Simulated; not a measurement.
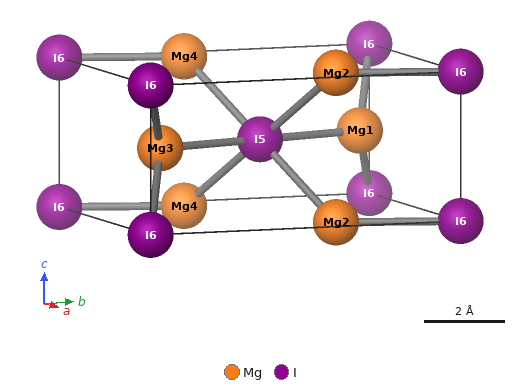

*The input geometry (ball-and-stick view of the cell of the calculation, seen slightly off an axis; atoms are numbered from 1 in the order of the input).*

Single-point calculation, with input and output: Mg2I

Mg2I (Pnnm, 6 atoms in the cell), computed with DFT, PBE, plane waves, PAW, no spin polarisation.

The structure was built on a prototype by a generator; it need not be a known phase. Figures and captions count atoms from 1; the log counts them from 0 in places.

Input file
```yaml
crystal:
  lattice:
    - [6.4716553552, 0.0, 0.0]
    - [0.0, 8.399247569, 0.0]
    - [0.0, 0.0, 3.8088243717]
  atoms:
    - { symbol: Mg, position: [0.3637568357, 0.861958261, 0.5] }
    - { symbol: Mg, position: [0.8637568357, 0.638041739, 0.0] }
    - { symbol: Mg, position: [0.6362431643, 0.138041739, 0.5] }
    - { symbol: Mg, position: [0.1362431643, 0.361958261, 0.0] }
    - { symbol: I, position: [0.5, 0.5, 0.5] }
    - { symbol: I, position: [0.0, 0.0, 0.0] }
basis:
  ecutwfc: 420
  ecutrho_ratio: 9
kpoints:
  mp_grid: { grid: [6, 6, 10] }
hamiltonian:
  xc: pbe
scf:
  occupations: { method: gaussian, width: 0.1 }
  initial_density: { chi_scale: 0.1 }
output:
  forces: true
  eigenvalues: true
  stress: true
```

Hardware: 1 thread of Arm Neoverse V2, 112 GiB of memory available, shared host.

Command:
```bash
dft run input.yaml --threads 1 --pin off --max-ram 2560MiB --backend cpu --events-out ev --progress --plain --runs-dir out
```

Output
```
Engine: dft, aarch64-unknown-linux-gnu
Pseudopotentials: kind: paw
Pseudopotential: Mg, paw, valence charge 10, recommended cutoff 420 eV (normal), Mg.paw
Pseudopotential: I, paw, valence charge 17, recommended cutoff 420 eV (normal), I.paw
Functional definition: PBE
  parameter kappa = 0.804
  parameter beta = 0.06672455060314922
  exchange = pbe_x(kappa = kappa, mu = beta*pi^2/3)
  correlation = pbe_c(beta = beta)
Crystal: 6 atoms, lattice volume = 207.036 Å³
Basis set: ecut = 420 eV, 4053 PW (Γ), exchange–correlation on 144×180×80 points (8 copies of the dense FFT grid, shifted against one another)
Bands: 45, of which v1, the nominal top of the filled ones, is band 37 counted from 1 (36 counted from 0)
Symmetry: 8 space group operations
Space group: Pnnm (ITA 58), of the structure as read, at distance tolerance 5.9e-5 Å
k-points: 96 of 360
Non-local potential: Mg, projectors of the file, l = 0: 3, l = 1: 2, l = 2: 1
Non-local potential: I, projectors of the file, l = 0: 2, l = 1: 2, l = 2: 2, l = 3: 2
PAW form: soft (Blöchl's): semilocal exchange-correlation on the pseudo side does not see the compensation charge
PAW one-centre angular grid: Mg, 110 points (default); XC on 64 Gauss nodes
PAW one-centre angular grid: I, 590 points (default); XC on 64 Gauss nodes
Initial density: superposition of atomic densities (chi_scale 0.1, normalization cell, long waves kept (reshape's long-wave potential 0.02 eV rms))
Initial wavefunctions: pseudopotential atomic-orbital guess
Functional: x = pbe(κ = 0.804, μ = 0.2195149727645171), c = pbe(β = 0.06672455060314922)
SCF iter   1: F=—  HF=-22726.243494 eV  |F-HF|=—  |Δ(HF+E_count)|=         —  Δρ=5.59e-2  dr2=1.74e1  ethr=3.10e-3  ⟨swp⟩=10.8  Hψ=22009  notcnv=0  defer=8
preconditioner: auto → Kerker (q_TF=auto, 2.298 Å⁻¹)  [metal: Δε(μ)=0.000 eV  Ē_g=4.855 eV  σ=0.100 eV  W_gap=0.00  n_scr=44 (ndim 8)  ℏωp=10.9 eV  f_vac=0.000  D(μ)=3.61/eV (n_scr^D=12)]
SCF iter   2: F=—  HF=-22722.581630 eV  |F-HF|=—  |Δ(HF+E_count)|=    3.66e0  Δρ=2.87e-2  dr2=5.65e0  ethr=3.10e-3  ⟨swp⟩=4.1  Hψ=9491  notcnv=0  defer=225
SCF iter   3: F=—  HF=-22720.884870 eV  |F-HF|=—  |Δ(HF+E_count)|=    1.70e0  Δρ=6.93e-3  dr2=4.77e-1  ethr=3.10e-3  ⟨swp⟩=3.9  Hψ=6558  notcnv=0  defer=226
SCF iter   4: F=—  HF=-22720.761390 eV  |F-HF|=—  |Δ(HF+E_count)|=   1.23e-1  Δρ=3.50e-3  dr2=6.30e-2  ethr=6.45e-4  ⟨swp⟩=3.3  Hψ=6713  notcnv=0  defer=221
SCF iter   5: F=—  HF=-22720.748697 eV  |F-HF|=—  |Δ(HF+E_count)|=   1.27e-2  Δρ=7.99e-4  dr2=2.20e-3  ethr=8.51e-5  ⟨swp⟩=2.0  Hψ=5272  notcnv=0  defer=221
SCF iter   6: F=—  HF=-22720.749483 eV  |F-HF|=—  |Δ(HF+E_count)|=   7.86e-4  Δρ=2.72e-4  dr2=4.09e-4  ethr=2.98e-6  ⟨swp⟩=2.0  Hψ=6915  notcnv=0  defer=221
SCF iter   7: F=—  HF=-22720.749521 eV  |F-HF|=—  |Δ(HF+E_count)|=   3.79e-5  Δρ=8.16e-5  dr2=2.81e-5  ethr=5.52e-7  ⟨swp⟩=2.0  Hψ=5235  notcnv=0  defer=221
SCF iter   8: F=—  HF=-22720.749461 eV  |F-HF|=—  |Δ(HF+E_count)|=   6.04e-5  Δρ=3.32e-5  dr2=2.43e-6  ethr=3.80e-8  ⟨swp⟩=2.0  Hψ=7503  notcnv=0  defer=221
SCF iter   9: F=—  HF=-22720.749461 eV  |F-HF|=—  |Δ(HF+E_count)|=   1.29e-7  Δρ=1.31e-5  dr2=4.90e-7  ethr=3.28e-9  ⟨swp⟩=2.0  Hψ=7663  notcnv=0  defer=221
SCF iter  10: F=-22720.749461 eV  HF=-22720.749461 eV  |F-HF|=4.09e-9  |Δ(HF+E_count)|=   3.53e-7  Δρ=4.28e-6  dr2=6.91e-8  ethr=1.35e-10  ⟨swp⟩=16.0  Hψ=22717  notcnv=0
SCF 1 converged in 10 iterations: F = -22720.749461 eV  dr2 = 6.91e-8
  greatest PAW one-centre occupation: 1.000 electrons in one spin orbital (limit 2), on the Mg atom at site 3 (counted from 0), in its partial waves of l = 0
```

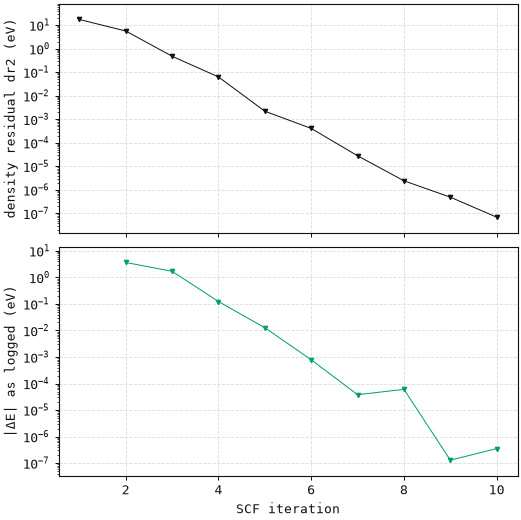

*Convergence of the self-consistent field: density residual dr2 and size of the energy change against the SCF iteration.*

The residual falls at every step.

```
SCF converged after 10 iterations
Free energy (F): -22720.749461 eV
Harris-Foulkes:  -22720.749461 eV  (|F-HF|=4.09e-9)
Internal energy: -22720.731190 eV  (E = F + TS)
E sigma→0 (E₀):  -22720.740326 eV
Entropy (-TS):   -0.018271 eV (-3.045 meV/atom)
Fermi energy:    5.294212 eV
--- Per-component energies (eV) ---
  E_band       = -2314.486054
  E_kinetic    = 673.347365
  E_local      = -11253.037139  (includes V_loc(G=0)·N_el)
  E_nonlocal   = 203.339300
  E_hartree    = 4706.271263
  E_xc         = -366.435493
  E_vxc        = -399.388927  (∫ρ·V_xc dr)
  E_paw        = -10804.761021  (= ΣΔE_a)
  E_vpaw       = -951.288420  (= ΣTr[D̂ρ^β])
  E_aug_tail   = 0.000004  (compensation charges beyond the density's cutoff)
  E_ewald      = -5879.455469
  E_smearing   = -0.018271  (= −TS)
  E_closure    = -0.000000  (closes the sum)
  Σ components = -22720.749461   (vs F -22720.749461, Δ=0.00e0)
--- Forces (eV/Å), atoms counted from 1 ---
  atom   1  Mg     0.00083960    -0.00224015     0.00000000
  atom   2  Mg     0.00083960     0.00224015     0.00000000
  atom   3  Mg    -0.00083960     0.00224015     0.00000000
  atom   4  Mg    -0.00083960    -0.00224015     0.00000000
  atom   5  I      0.00000000     0.00000000     0.00000000
  atom   6  I      0.00000000     0.00000000     0.00000000
  max |Σ_I F_I| component: 4.34e-19 eV/Å
--- Stress (GPa, compression-positive) ---
        0.015169       0.000000       0.000000
        0.000000       0.025048       0.000000
        0.000000       0.000000       0.029993
  P = ⅓ Tr σ = 0.0234 GPa (0.234 kbar)
--- Band table (eV; the first three rows and the last of 96) ---
  k-point 0: bands = ["-71.5742", "-71.5742", "-71.5726", "-71.5725", "-41.0575", "-41.0575", "-41.0528", "-41.0528", "-41.0200", "-41.0200", "-40.9846", "-40.9846", "-40.9811", "-40.9811", "-38.3403", "-38.3400", "-38.3384", "-38.3383", "-38.3381", "-38.3380", "-38.3363", "-38.3362", "-38.3246", "-38.3245", "-38.3033", "-38.3032", "-8.9359", "-8.8573", "-0.4362", "0.1061", "0.7459", "0.7630", "1.6686", "2.4448", "2.8646", "2.9665", "5.3936", "6.2399", "6.8220", "6.8992", "7.9004", "8.0178", "9.0646", "9.5358", "9.8475"]
  k-point 1: bands = ["-71.5742", "-71.5742", "-71.5726", "-71.5725", "-41.0575", "-41.0575", "-41.0528", "-41.0528", "-41.0201", "-41.0200", "-40.9846", "-40.9846", "-40.9809", "-40.9809", "-38.3402", "-38.3400", "-38.3385", "-38.3383", "-38.3383", "-38.3380", "-38.3365", "-38.3364", "-38.3245", "-38.3245", "-38.3033", "-38.3032", "-8.8954", "-8.8197", "-0.3622", "0.1769", "0.8001", "0.8032", "1.6160", "2.2664", "2.7069", "2.7365", "5.4986", "6.2427", "6.9105", "6.9765", "7.8135", "8.3874", "9.2981", "9.3626", "9.4659"]
  k-point 2: bands = ["-71.5742", "-71.5742", "-71.5725", "-71.5725", "-41.0574", "-41.0574", "-41.0528", "-41.0528", "-41.0202", "-41.0202", "-40.9848", "-40.9848", "-40.9802", "-40.9802", "-38.3402", "-38.3400", "-38.3389", "-38.3388", "-38.3383", "-38.3380", "-38.3369", "-38.3368", "-38.3245", "-38.3244", "-38.3032", "-38.3032", "-8.7847", "-8.7180", "-0.1490", "0.3785", "0.9074", "0.9482", "1.1877", "1.4263", "2.6370", "2.9446", "5.7951", "6.2169", "7.1599", "7.1675", "7.3893", "8.1927", "8.2112", "8.6082", "8.7450"]
  k-point 95: bands = ["-71.5741", "-71.5741", "-71.5725", "-71.5725", "-41.0573", "-41.0573", "-41.0528", "-41.0528", "-41.0206", "-41.0206", "-40.9852", "-40.9852", "-40.9784", "-40.9784", "-38.3400", "-38.3400", "-38.3399", "-38.3399", "-38.3380", "-38.3380", "-38.3379", "-38.3379", "-38.3244", "-38.3244", "-38.3031", "-38.3031", "-8.4373", "-8.4373", "-0.1749", "-0.1749", "0.7919", "0.7919", "1.0450", "1.0450", "3.9906", "3.9906", "5.7649", "5.7649", "6.1377", "6.1377", "6.5489", "6.5489", "8.2177", "8.2177", "9.2848"]
```

Summary

```csv
quantity,value
outcome,converged
space group (tolerance 0.01 Å),Pnnm (58)
electrons treated,74
free energy,−22720.7495 eV
Fermi energy,5.294 eV
gap on the k-point mesh,none (metallic)
pressure,0.02 GPa
largest force (length of the vector),0.002 eV/Å
wall time,51 s
peak memory,0.95 GiB
```

Remarks

Settings chosen away from the usual ones: scf.initial_density.chi_scale set to 0.1; basis.ecutrho_ratio set to 9.
